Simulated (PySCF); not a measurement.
# GaCl2(CN) (CCl$_{2}$GaN): electronic structure

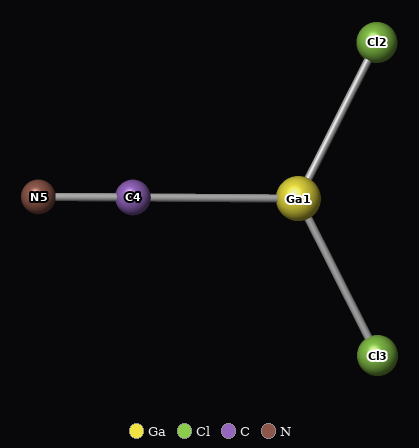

The molecule, with its atoms numbered as below. No frequency check shows the geometry to be a minimum.

Cartesian coordinates (Å):

```
Ga1     -0.0206    0.0003    0.0000
Cl2     -0.9498   -1.8598    0.0000
Cl3     -1.0004    1.8342    0.0000
C4       1.9830    0.0249    0.0000
N5       3.1276    0.0396    0.0000
```

## 1. Bonding charge

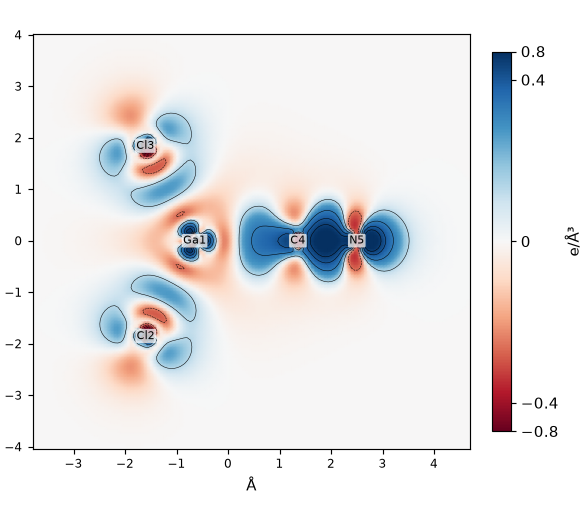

Deformation density (molecule less spherical, spin-averaged free atoms) in the molecular plane; colour scale in e/Å³, logarithmic beyond ±0.1; blue: gain, red: loss.

Method: PBE/aug-cc-pVDZ; geometry: GFN2-xTB; program: PySCF.

How much density has each bond in this plane gained at its critical point, relative to the free atoms?

Answer. C4–N5: +0.85 e/Å³ at the bond critical point (bond length 1.15 Å). Ga1–C4: +0.10 e/Å³ at the bond critical point (bond length 2.00 Å); up to 0.6 Å beside the axis the gain reaches +0.28 e/Å³. Ga1–Cl3 and Ga1–Cl2: +0.05 e/Å³ at the bond critical point (bond length 2.08 Å). In all, 1.2 electrons gather in the regions of gain relative to the promolecule. A small or negative value marks a very polar bond, one between electron-rich atoms, whose free-atom densities already overlap strongly, a long bond to a heavier atom, or a closed-shell contact such as a hydrogen bond.

Where do the Hirshfeld charges lie?

Answer. The highest Hirshfeld charge is on Ga1 (+0.50 e), the lowest on N5 (−0.18 e).

## 2. Bond critical points

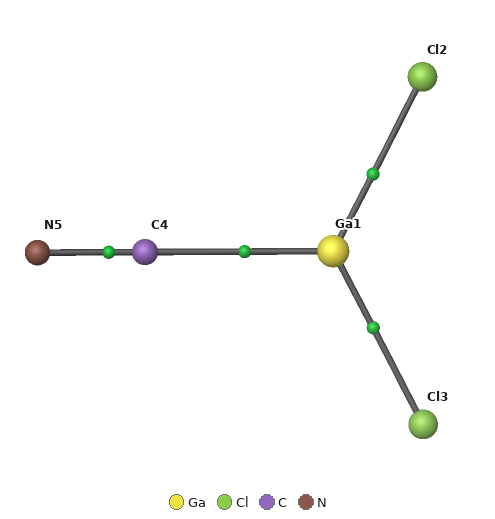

Molecular graph of the electron density (QTAIM): bond paths, bond critical points (green), ring points (magenta, if any); weak paths are dashed.

How many critical points of each kind are there, and does the count close?

Answer. 5 nuclei, 4 bond, 0 ring and 0 cage critical points: 5 − 4 + 0 − 0 = 1, as the Poincaré–Hopf relation requires.

Give the properties at the bond critical points.

Answer.
```csv
bond,length (Å),ρ (a.u.),∇²ρ (a.u.),ε,H (a.u.)
C4–N5,1.145,0.476,+0.72,0.01,−0.878
Ga1–Cl3 (2 alike),2.079,0.107,+0.31,0.01,−0.040
Ga1–C4,2.004,0.100,+0.19,0.01,−0.041
```

What kind of interaction is C4–N5?

Answer. Polar or intermediate (positive Laplacian, negative energy density H): ρ = 0.476, ∇²ρ = +0.72, H = −0.878 a.u.

## 3. Local ionisation energy

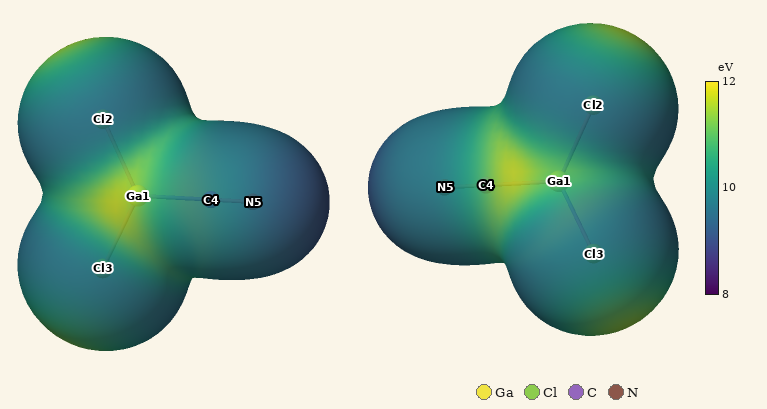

Average local ionisation energy on the surface of electron density 0.001 a.u. (back view left, front view right).

Locate the minima of the map.

Answer. The lowest value is 9.0 eV, 1.9 Å from N5. Further minima include 9.5 eV, 2.1 Å from Cl2, and at like points elsewhere; 9.5 eV, 2.1 Å from Cl3, and at like points elsewhere. For comparison, the highest occupied orbital lies at −8.5 eV.

## 4. Removing or adding an electron

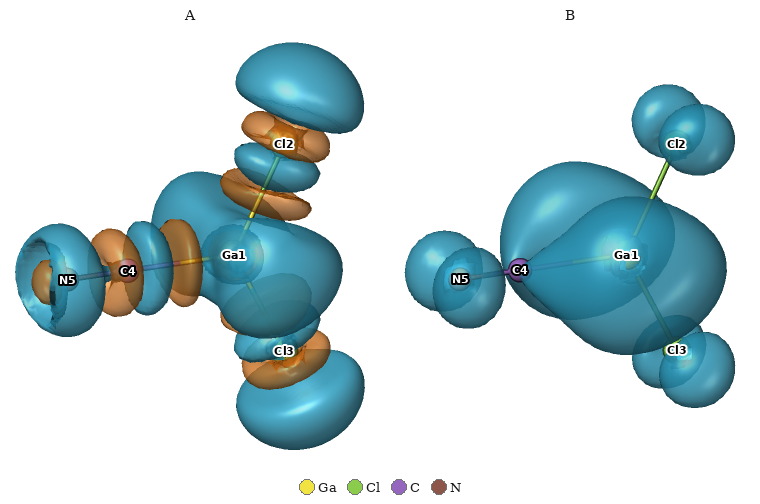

The Fukui function f⁺ from two separate SCF calculations and the density of the LUMO, at ±0.01 e/Å³ (light blue positive, orange negative).

PySCF calculation, ωB97X/def2-SVPD, gas phase; geometry: GFN2-xTB.

Which panel is which, and how good is the frozen-orbital picture?

Answer. A is f⁺ (it has negative regions), B the LUMO density. The LUMO lies on Ga1 (59 %), C4 (11 %) and Cl2 and Cl3 (10 % each); f⁺ (Hirshfeld-condensed) is largest on Ga1 (0.39) and Cl2 and Cl3 (0.23 each); the vertical electron affinity is 0.08 eV (the stability of the anion's solution wasn't checked). Relaxation shifts 27 % of the electron between atoms. The orbital energy is −0.62 eV.

The PySCF runs shown took 32 s and 2.1 min on 1 thread of Intel(R) Xeon(R) Processor @ 2.70GHz, on a shared host.
